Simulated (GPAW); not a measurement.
# GaCuSe₂: crystal density minus free atoms

GaCuSe₂, tetragonal, space group I4̄2d (No. 122); a = 5.707 Å and c = 11.260 Å. The map shows the electron density less that of free, spherical, neutral atoms set at the same places, in a plane through a Se atom and its nearest Cu neighbour. It comes from a PBE density from GPAW (a 450 eV cutoff and 4 × 4 × 4 k-points). The geometry is the one relaxed with PBE. Red marks more electrons than in the free atoms, blue fewer; grey discs hide the 0.65 Å about each nucleus in or near the plane.

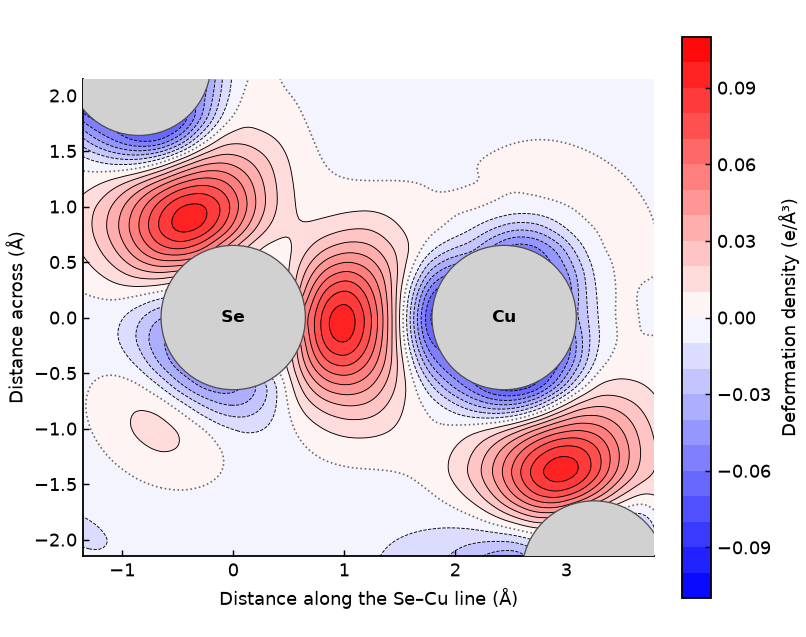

**Does electron density gather or thin out halfway between Se and Cu?** It gathers: the map stands at 0.078 e/Å³ there.

**By how much does the density change from one colour step to the next?** By 0.01 e/Å³.

**How far apart are Se and Cu?** 2.44 Å, read along the horizontal axis.

Counted over the region closer to an atom than to any other, the charges are Se −0.14 e, Cu +0.07 e and Ga +0.21 e (positive where electrons were lost).

Values given without a source come from calculations.

The run (GPAW, SCF and density, PBE, GaCuSe2, 8 atoms, k-mesh 4×4×4, cutoff 450 eV) took 20 s on 4 MPI ranks of Intel Xeon Platinum 8488C (Sapphire Rapids), shared host.
